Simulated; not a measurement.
# ZrN/WSe2/Mg under bias, part 3 of 5

Aim: the current through ZrN/WSe2/Mg at finite bias, with the potential solved under that bias. The lower electrode is ZrN rock salt(111), the upper one Mg hcp(0001); the barrier is WSe2 2H layers (two layers in the relaxed core). In the first transport cell, after relaxation, the nearest pair of electrode and barrier is Zr–Se at 2.71 Å, along the normal, at the lower face and Mg–Se at 2.76 Å, along the normal, at the upper one. All share a net of side 3.3 Å, which strains the lower electrode by +1.5 %, the upper one by +3.5 % and the barrier by +0.0 %, against typed lattice constants near PBE's. The first steps treat the bulk electrodes alone.

PBE+D3(BJ) DFT, plane waves, PAW files (the session's first sound run).

So far: The structure; The strained electrode, 6 atoms, electrode ZrN rock salt(111); The strained electrode, 2 atoms, electrode Mg hcp(0001); Relaxing the interfaces.

## 4. Relaxing the interfaces (continued)

Relaxation path:

```csv
step,energy less that of the first step (eV),largest force component (eV/Å)
1,0.0000,5.2302
2,-1.3396,2.1992
3,-1.8067,0.5446
4,-1.8046,1.1146
5,-1.8659,0.2089
6,-1.8764,0.2356
7,-1.8948,0.0885
8,-1.9002,0.1045
9,-1.9044,0.0350
```

Relaxation step 4 was tried and not accepted.

Forces are held to the 6 operations that the run works with; a distortion that breaks them can't arise in this run.

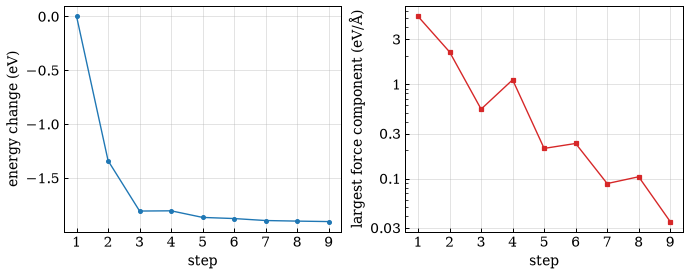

Energy and largest force along the relaxation.

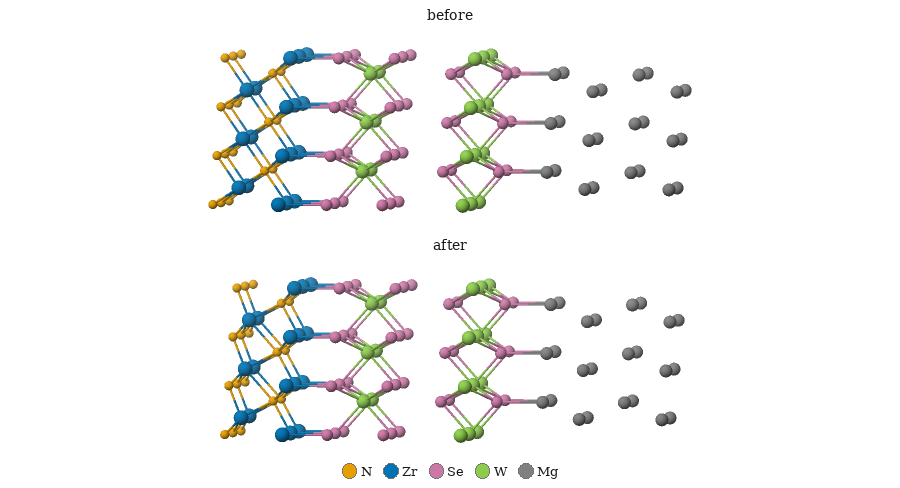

The structure before and after the relaxation, drawn at the same scale. Bonds to atoms that aren't drawn are left out.

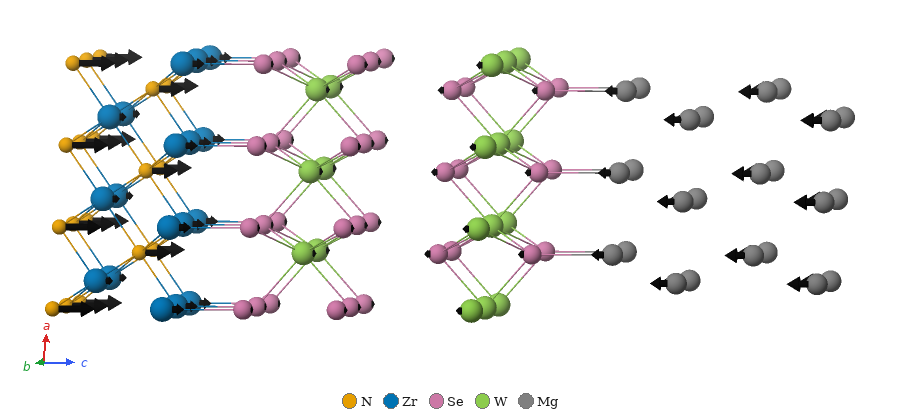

Displacements in the relaxation, exaggerated; the longest in the cell stands for 0.71 Å. Bonds to atoms that aren't drawn are left out. 3×2×1 cells are drawn. Some periodic images of atoms are drawn too.

The atoms that moved most (Å):

| atom | dx | dy | dz | length |
| --- | --- | --- | --- | --- |
| N1 | 0.000 | 0.000 | 0.715 | 0.715 |
| N3 | 0.000 | 0.000 | 0.513 | 0.513 |
| Mg14 | 0.000 | 0.000 | -0.426 | 0.426 |
| Mg13 | 0.000 | 0.000 | -0.397 | 0.397 |
| Mg12 | 0.000 | 0.000 | -0.342 | 0.342 |
| Mg11 | 0.000 | 0.000 | -0.251 | 0.251 |
| Zr4 | 0.000 | 0.000 | 0.235 | 0.235 |
| Zr2 | 0.000 | 0.000 | 0.138 | 0.138 |

Numbers from this step:

```
free energy  : -59488.7556 eV
Fermi energy : 5.955 eV
```

The largest force component on a free atom ends at 0.035 eV/Å. At one or more of this run's solves the program warned of density in the dipole ramp over its bound, where dipole, forces and levels can be off.

## 5. Current under bias

This step: PBE DFT, plane waves, PAW files; current against voltage, self-consistent between two reservoirs.

System of this step: ZrN/WSe2/Mg. The cell holds 33 atoms: 8 N, 8 Zr, 4 Se, 2 W and 11 Mg. Its edges and angles: a = 3.300 Å, b = 3.300 Å, c = 73.062 Å, α = 90.0°, β = 90.0°, γ = 120.0°. Regions: left electrode, 16 atoms (8 N and 8 Zr); barrier, 6 atoms (4 Se and 2 W); right electrode, 11 atoms (11 Mg). Vacuum lies along c.

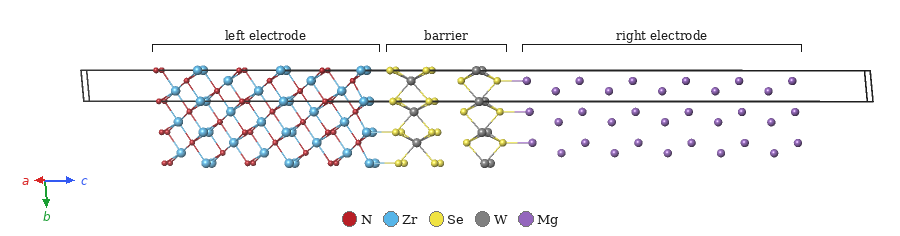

The cell of this step (nitrogen red, zirconium blue, selenium yellow, tungsten grey, magnesium purple). Bonds to atoms that aren't drawn are left out. 1×3×1 cells are drawn. Some periodic images of atoms are drawn too.

Under bias the potential drop changes the barrier, so density and potential are solved anew at each voltage between two reservoirs. The leads must hold the reservoirs as well as the screening charge.

input.yaml

```yaml
crystal:
  lattice:
    - [3.3, 0.0, 0.0]
    - [-1.65, 2.8578838325, 0.0]
    - [0.0, 0.0, 73.0618960475]
  atoms:
    - { symbol: "N", position: [0.0, 0.0, 0.0958091752] }
    - { symbol: Zr, position: [0.33333333, 0.66666667, 0.1134787545] }
    - { symbol: "N", position: [0.66666667, 0.33333333, 0.1311483338] }
    - { symbol: Zr, position: [0.0, 0.0, 0.1488179131] }
    - { symbol: "N", position: [0.33333333, 0.66666667, 0.1664874924] }
    - { symbol: Zr, position: [0.66666667, 0.33333333, 0.1841570717] }
    - { symbol: "N", position: [0.0, 0.0, 0.201826651] }
    - { symbol: Zr, position: [0.33333333, 0.66666667, 0.2194962303] }
    - { symbol: "N", position: [0.66666667, 0.33333333, 0.2371658096] }
    - { symbol: Zr, position: [0.0, 0.0, 0.2548353889] }
    - { symbol: "N", position: [0.33333333, 0.66666667, 0.2725049682] }
    - { symbol: Zr, position: [0.66666667, 0.33333333, 0.2901745475] }
    - { symbol: "N", position: [0.0, 0.0, 0.3078441267] }
    - { symbol: Zr, position: [0.33333333, 0.66666667, 0.325513706] }
    - { symbol: "N", position: [0.66666667, 0.33333333, 0.3431832853] }
    - { symbol: Zr, position: [0.0, 0.0, 0.3573623727] }
    - { symbol: Se, position: [0.0, 0.0, 0.3944368797] }
    - { symbol: W, position: [0.66666667, 0.33333333, 0.4177629288] }
    - { symbol: Se, position: [0.0, 0.0, 0.4406560639] }
    - { symbol: Se, position: [0.66666667, 0.33333333, 0.4815239383] }
    - { symbol: W, position: [0.0, 0.0, 0.5045062824] }
    - { symbol: Se, position: [0.66666667, 0.33333333, 0.527565876] }
    - { symbol: Mg, position: [0.66666667, 0.33333333, 0.5653926524] }
    - { symbol: Mg, position: [0.33333333, 0.66666667, 0.5988091974] }
    - { symbol: Mg, position: [0.66666667, 0.33333333, 0.6327404893] }
    - { symbol: Mg, position: [0.33333333, 0.66666667, 0.6666717813] }
    - { symbol: Mg, position: [0.66666667, 0.33333333, 0.7006030732] }
    - { symbol: Mg, position: [0.33333333, 0.66666667, 0.7345343651] }
    - { symbol: Mg, position: [0.66666667, 0.33333333, 0.7684656571] }
    - { symbol: Mg, position: [0.33333333, 0.66666667, 0.802396949] }
    - { symbol: Mg, position: [0.66666667, 0.33333333, 0.8363282409] }
    - { symbol: Mg, position: [0.33333333, 0.66666667, 0.8702595329] }
    - { symbol: Mg, position: [0.66666667, 0.33333333, 0.9041908248] }
kpoints:
  mp_grid: { grid: [12, 12, 1] }
scf:
  occupations: { method: fermi_dirac, width: 0.1 }
  max_iter: 150
hamiltonian:
  xc: pbe
output:
  current_voltage:
    bias: [0.5, 1.5, -0.5, -1.5]
    kmesh: [18, 18]
    leads: [[6, 8], [27, 29]]
    electrode_ends: [15, 22]
  write_potential: true
  write_density: true
  volumetric_format: npy
  elf: true
```

Started as:

```sh
dft run input.yaml --threads 4 --pin off --max-ram 16384MiB --backend cpu --events-out ev --progress --plain --runs-dir out
```

Numbers of over 12 decimals in the logs are rounded to 6 here.

Log:

```text
[...]
Crystal: 33 atoms, lattice volume = 689.048 Å³
Basis set: ecut = 420 eV, 13697 PW (Γ)
Bands: 203, of which v1, the nominal top of the filled ones, is band 169 counted from 1 (168 counted from 0)
Symmetry: 6 space group operations
[...]
k-points: 19 of 144 (time reversal used)
[...]
SCF iter   1: F=—  HF=-100382.060518 eV  |F-HF|=—  |Δ(HF+E_count)|=         —  Δρ=2.40e-2  dr2=2.50e3  ethr=1.77e-3  ⟨swp⟩=9.3  Hψ=17896  notcnv=0  defer=4
[...]
SCF iter  12: F=-100376.319446 eV  HF=-100376.319446 eV  |F-HF|=2.38e-8  |Δ(HF+E_count)|=   2.38e-8  Δρ=1.26e-6  dr2=9.11e-8  ethr=2.96e-11  ⟨swp⟩=19.2  Hψ=14914  notcnv=0
SCF 1 converged in 12 iterations: F = -100376.319446 eV  dr2 = 9.11e-8
[...]
bias +0 V, iteration  1: dr2 4.39e-2 eV, mean Fermi level 8.3822 eV
bias +0 V, iteration  2: dr2 1.38e-3 eV, mean Fermi level 8.3852 eV
bias +0 V, iteration  3: dr2 4.24e-4 eV, mean Fermi level 8.3860 eV
bias +0 V, iteration  4: dr2 3.37e-5 eV, mean Fermi level 8.3858 eV
bias +0 V, iteration  5: dr2 4.77e-6 eV, mean Fermi level 8.3861 eV
bias +0 V, iteration  6: dr2 2.20e-7 eV, mean Fermi level 8.3861 eV
bias +0 V, iteration  7: dr2 3.50e-8 eV, mean Fermi level 8.3861 eV
bias +0.5 V, iteration  1: dr2 1.78e2 eV, mean Fermi level 8.3571 eV
bias +0.5 V, iteration  2: dr2 1.80e1 eV, mean Fermi level 8.3855 eV
bias +0.5 V, iteration  3: dr2 6.79e-1 eV, mean Fermi level 8.4037 eV
bias +0.5 V, iteration  4: dr2 2.57e-2 eV, mean Fermi level 8.4060 eV
bias +0.5 V, iteration  5: dr2 4.81e-3 eV, mean Fermi level 8.4081 eV
bias +0.5 V, iteration  6: dr2 7.06e-4 eV, mean Fermi level 8.4075 eV
bias +0.5 V, iteration  7: dr2 2.26e-5 eV, mean Fermi level 8.4075 eV
bias +0.5 V, iteration  8: dr2 1.77e-6 eV, mean Fermi level 8.4074 eV
bias +0.5 V, iteration  9: dr2 5.62e-7 eV, mean Fermi level 8.4074 eV
bias +0.5 V, iteration 10: dr2 2.37e-7 eV, mean Fermi level 8.4074 eV
bias +0.5 V, iteration 11: dr2 5.26e-8 eV, mean Fermi level 8.4074 eV
bias +1.5 V, iteration  1: dr2 1.72e2 eV, mean Fermi level 8.3941 eV
bias +1.5 V, iteration  2: dr2 2.99e1 eV, mean Fermi level 8.4216 eV
bias +1.5 V, iteration  3: dr2 2.67e0 eV, mean Fermi level 8.4358 eV
bias +1.5 V, iteration  4: dr2 6.68e-1 eV, mean Fermi level 8.4373 eV
bias +1.5 V, iteration  5: dr2 1.86e-1 eV, mean Fermi level 8.4373 eV
bias +1.5 V, iteration  6: dr2 2.01e-2 eV, mean Fermi level 8.4381 eV
bias +1.5 V, iteration  7: dr2 7.38e-4 eV, mean Fermi level 8.4385 eV
bias +1.5 V, iteration  8: dr2 2.21e-4 eV, mean Fermi level 8.4379 eV
bias +1.5 V, iteration  9: dr2 4.45e-5 eV, mean Fermi level 8.4381 eV
bias +1.5 V, iteration 10: dr2 4.44e-6 eV, mean Fermi level 8.4380 eV
bias +1.5 V, iteration 11: dr2 9.28e-7 eV, mean Fermi level 8.4380 eV
bias +1.5 V, iteration 12: dr2 1.15e-7 eV, mean Fermi level 8.4380 eV
bias +1.5 V, iteration 13: dr2 3.29e-8 eV, mean Fermi level 8.4379 eV
bias -0.5 V, iteration  1: dr2 1.36e-1 eV, mean Fermi level 8.3681 eV
bias -0.5 V, iteration  2: dr2 1.74e-2 eV, mean Fermi level 8.3655 eV
bias -0.5 V, iteration  3: dr2 2.07e-3 eV, mean Fermi level 8.3635 eV
bias -0.5 V, iteration  4: dr2 2.44e-4 eV, mean Fermi level 8.3643 eV
bias -0.5 V, iteration  5: dr2 4.25e-5 eV, mean Fermi level 8.3641 eV
bias -0.5 V, iteration  6: dr2 1.15e-5 eV, mean Fermi level 8.3641 eV
bias -0.5 V, iteration  7: dr2 3.62e-6 eV, mean Fermi level 8.3641 eV
bias -0.5 V, iteration  8: dr2 2.76e-7 eV, mean Fermi level 8.3641 eV
bias -0.5 V, iteration  9: dr2 3.45e-8 eV, mean Fermi level 8.3641 eV
bias -1.5 V, iteration  1: dr2 1.65e2 eV, mean Fermi level 8.4013 eV
bias -1.5 V, iteration  2: dr2 2.62e1 eV, mean Fermi level 8.3282 eV
bias -1.5 V, iteration  3: dr2 1.23e1 eV, mean Fermi level 8.3208 eV
bias -1.5 V, iteration  4: dr2 1.12e0 eV, mean Fermi level 8.3082 eV
bias -1.5 V, iteration  5: dr2 1.45e-1 eV, mean Fermi level 8.3078 eV
bias -1.5 V, iteration  6: dr2 6.24e-3 eV, mean Fermi level 8.3060 eV
bias -1.5 V, iteration  7: dr2 2.58e-3 eV, mean Fermi level 8.3086 eV
bias -1.5 V, iteration  8: dr2 3.55e-4 eV, mean Fermi level 8.3080 eV
bias -1.5 V, iteration  9: dr2 2.30e-4 eV, mean Fermi level 8.3078 eV
bias -1.5 V, iteration 10: dr2 1.31e-5 eV, mean Fermi level 8.3077 eV
bias -1.5 V, iteration 11: dr2 6.38e-6 eV, mean Fermi level 8.3077 eV
bias -1.5 V, iteration 12: dr2 6.97e-7 eV, mean Fermi level 8.3076 eV
bias -1.5 V, iteration 13: dr2 9.30e-8 eV, mean Fermi level 8.3076 eV
transmission: 195 of 1924 steps passed
transmission: 387 of 1924 steps passed
[...]
transmission: 1961 of 1961 steps passed
WARN: The output density's exchange-correlation potential varies sharply where the density is thin. Do not read a vacuum level from v_tot or v_xc, or from such a field of the output density. On a cell that repeats whose density bears no net charge and no dipole along the vacuum's axis use v_es (v_loc + v_h of the components); under efield.dipole_correction with no amplitude use v_es + v_field, which holds any externa [...]
SCF converged after 12 iterations
Free energy (F): -100376.319446 eV
[...]
Internal energy: -100375.888621 eV  (E = F + TS)
E sigma→0 (E₀):  -100376.104033 eV
Entropy (-TS):   -0.430825 eV (-13.055 meV/atom)
Fermi energy:    8.381635 eV
[...]
--- Band table (eV; the first three rows and the last of 19) ---
  k-point 0: bands = [... 165 lower, 8.0051, 8.0051, 8.0486, 8.2347, 8.2347, 8.4119, 8.5765, 8.6848, ... 30 higher]
  k-point 1: bands = [... 165 lower, 7.9130, 8.0791, 8.0976, 8.1062, 8.3045, 8.3953, 8.6024, 8.7314, ... 30 higher]
  k-point 2: bands = [... 165 lower, 7.8810, 7.9113, 8.1350, 8.2330, 8.3639, 8.5140, 8.7320, 8.7885, ... 30 higher]
  k-point 18: bands = [... 165 lower, 8.1349, 8.2607, 8.3072, 8.3188, 8.4727, 8.6228, 8.6304, 8.6768, ... 30 higher]
--- Current–voltage curve ---
  leads      : [6, 8] from 7.00 to 25.07 and [27, 29] from 43.75 to 66.06 Å, reservoirs outside 18.50 and 51.86
  electrodes : end at 26.11 and 41.31 Å
  density    : 259 bands, filled at a thermal energy of 1.000e-1 eV; current at 300 K
  bias (V)   current (A)   every other point   every other energy   edges, levels   drop (V)   electrons moved   misfit (meV)   iterations
        +0      0.0000e0            0.0000e0             0.0000e0        0.0000e0     +0.000            0.00e0           97.7   7
      +0.5     1.6573e-6           1.4065e-6            1.6586e-6      5.9283e-11     +0.474           8.76e-3           93.3   11
      +1.5     6.6853e-6           7.0301e-6            6.6955e-6       1.9138e-8     +1.428           1.77e-2           81.9   13
      -0.5    -1.1815e-6          -1.2830e-6           -1.1815e-6      1.4425e-11     -0.481          -9.82e-3           97.9   9
      -1.5    -3.7211e-6          -3.8615e-6           -3.7127e-6      7.6791e-10     -1.438          -2.45e-2          104.8   13
  At 0 V the conductance is 3.8280e-6 S, 4.0590e13 S/m².
  At 1.5 V, more electrons lie in bound states, which couple to no lead and are filled by their side, than have moved since 0 V: before a thin film that holds them the field can be low. See output.current_voltage.electrode_ends.
```

It took 41 min on 4 threads of Arm Neoverse V1, shared host; peak memory 6.1 GiB; 2.6 h of CPU time.

Numbers from this step:

- free energy: -100376.3194 eV
- Fermi energy: 8.382 eV
- conductance at zero bias: 4.06e13 S/m²

Checks by voltage:

```csv
bias (V),current density (ampere/m²),current on every other mesh point (ampere),drop across the junction (V),electrons moved,electrons in bound states,"misfit, lower lead (eV)","misfit, upper lead (eV)",iterations
-1.5,-3.95e13,-3.86e-6,-1.438,-0.02449,0.01897,0.1048,0.025,13
-0.5,-1.25e13,-1.28e-6,-0.4811,-0.00982,4.21e-4,0.09786,0.01577,9
0,0,0,0,0,0,0.09772,0.01247,7
0.5,1.76e13,1.41e-6,0.4742,0.008758,0.003534,0.09329,0.007966,11
1.5,7.09e13,7.03e-6,1.428,0.01767,0.07575,0.08185,0.02832,13
```

Cell area 9.431 Å^2. The current through one cell by bias:

```
bias (V)  current through one cell (μA)
   -1.50                          -3.72
   -0.50                          -1.18
    0.00                              0
    0.50                           1.66
    1.50                           6.69
```

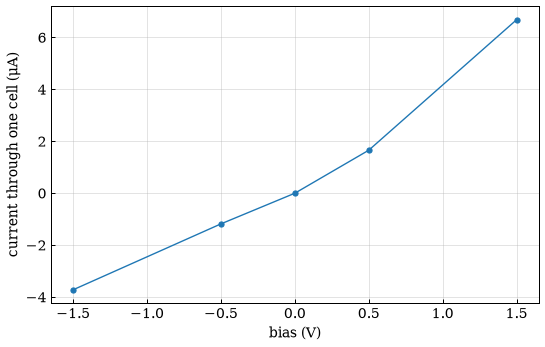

Current through one cell against bias.

Bias 0 V. Table of transmission and channels, zone mean by energy, zero at the mean Fermi level:

```
energy (eV)  transmission  channels, left  channels, right
     -0.259        0.0180            1.35            0.799
     -0.233        0.0197            1.35            0.799
     -0.207        0.0208            1.35            0.744
     -0.181        0.0238            1.35            0.744
     -0.155        0.0263            1.35            0.744
     -0.129        0.0299            1.31            0.744
     -0.103        0.0347            1.31            0.818
     -0.078        0.0375            1.31            0.818
     -0.052        0.0416            1.35            0.781
     -0.026        0.0453            1.39            0.855
      0.000        0.0492            1.39            0.873
      0.026        0.0531            1.39            0.873
      0.052        0.0570            1.39            0.861
      0.078        0.0616            1.43            0.861
      0.103        0.0681            1.44            0.880
      0.129        0.0718            1.41            0.917
      0.155        0.0767            1.41            0.935
      0.181        0.0864            1.43            0.954
      0.207        0.0799            1.43            0.972
      0.233        0.0920            1.46            0.935
      0.259        0.0696            1.48            0.935
```

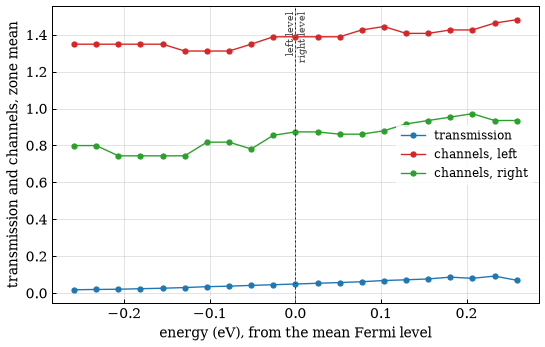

Transmission and channels, zone mean, plotted against energy.

Bias 1.5 V. The transmission and channels, zone mean by energy, zero at the mean Fermi level:

```csv
energy (eV),transmission,"channels, left","channels, right"
-1.008,5.6e-5,0.528,0.855
-0.905,5.7e-5,0.565,0.744
-0.801,6.8e-5,0.620,0.818
-0.698,7.9e-5,0.657,0.873
-0.595,1.1e-4,0.694,0.880
-0.491,1.5e-4,0.694,0.972
-0.388,2.2e-4,0.787,1.10
-0.310,3.1e-4,0.880,1.08
-0.207,0.00115,0.917,1.19
-0.103,0.0104,0.954,1.16
-0.026,0.0307,0.954,1.10
0.000,0.00623,0.954,1.14
0.103,0.0131,1.08,1.14
0.207,0.0705,1.15,1.34
0.310,0.137,1.18,1.38
0.388,0.131,1.20,1.38
0.465,0.174,1.35,1.47
0.491,0.179,1.35,1.42
0.543,0.202,1.35,1.39
0.595,0.183,1.31,1.41
0.698,0.145,1.39,1.32
0.801,0.0948,1.43,1.24
0.905,0.0950,1.43,1.24
0.957,0.112,1.46,1.47
1.008,0.171,1.5,1.41
```

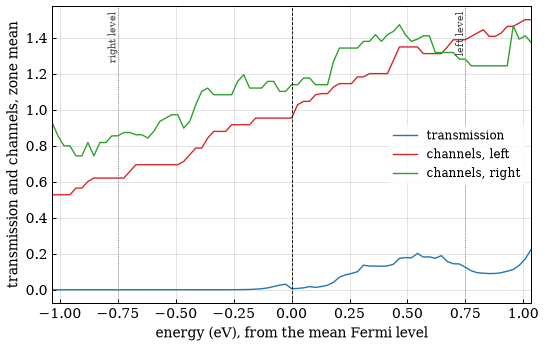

Transmission and channels, zone mean against energy.

Bias -1.5 V. Transmission and channels, zone mean against energy, zero at the mean Fermi level:

| energy (eV) | transmission | channels, left | channels, right |
| --- | --- | --- | --- |
| -1.008 | 0.0113 | 1.26 | 1.04 |
| -0.853 | 0.0328 | 1.31 | 1.08 |
| -0.801 | 0.0109 | 1.31 | 1.08 |
| -0.595 | 0.0113 | 1.41 | 1.11 |
| -0.491 | 0.0101 | 1.46 | 1.13 |
| -0.388 | 0.00899 | 1.52 | 1.13 |
| -0.207 | 0.00851 | 1.59 | 0.981 |
| 0.000 | 0.00868 | 1.69 | 0.833 |
| 0.207 | 0.0138 | 1.78 | 0.722 |
| 0.388 | 0.0276 | 1.72 | 0.929 |
| 0.569 | 0.109 | 1.91 | 0.744 |
| 0.595 | 0.120 | 1.87 | 0.744 |
| 0.646 | 0.142 | 1.70 | 0.818 |
| 0.801 | 0.179 | 1.83 | 0.861 |
| 0.931 | 0.190 | 2.02 | 0.972 |
| 1.008 | 0.203 | 1.90 | 1.01 |

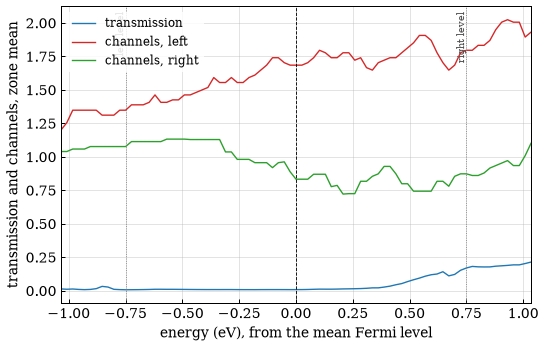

Transmission and channels, zone mean, plotted against energy.

Hartree potential energy less that at 0 V, planar mean against z:

```csv
z (Å),0.5 V (eV),1.5 V (eV),-0.5 V (eV),-1.5 V (eV)
0,-0.00845,-0.0258,0.00208,-0.00728
10,0.270,0.799,-0.272,-0.825
20,0.260,0.771,-0.262,-0.800
30,0.210,0.558,-0.223,-0.528
40,-0.203,-0.584,0.213,0.606
50,-0.218,-0.666,0.221,0.646
60,-0.229,-0.700,0.227,0.665
70,-0.144,-0.428,0.136,0.395
```

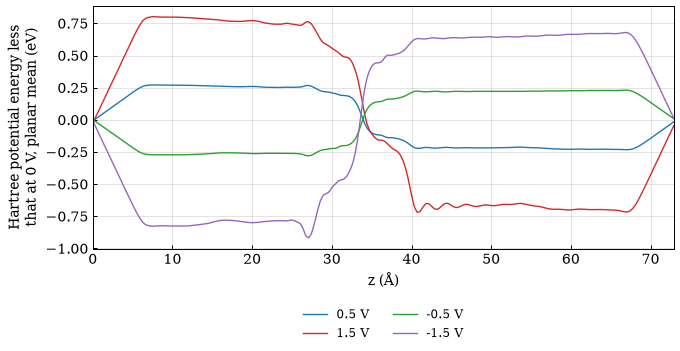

Hartree potential energy less that at 0 V, planar mean, plotted against z.

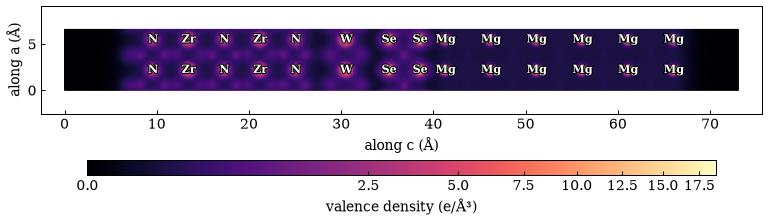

Valence density in the ca plane at fractional y = 0.333, with atoms of N and Zr and W and Se and Mg within 0.2 Å of it. It is the smooth field of the valence electrons, not physical close to the nuclei. The colour scale is stretched toward low values.

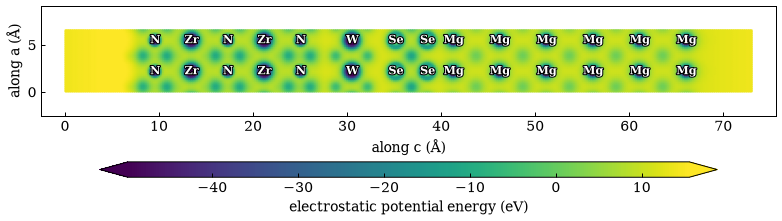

Electrostatic potential energy in the ca plane at fractional y = 0.333, with atoms of N and Zr and W and Se and Mg within 0.2 Å of it. With pseudopotentials it is smooth inside the atoms' cores, unlike the true potential.

[end of part 3 of 5]

[Logs are printed without paths, hosts, clocks, repeated set-up lines and the standing remarks that a program may print on its own settings, such as how far it seeks lower states.]

[Hosts, paths, dates, database ids (printed as entryN), source tags and the programs' standing remarks are cut or masked in the printed files.]
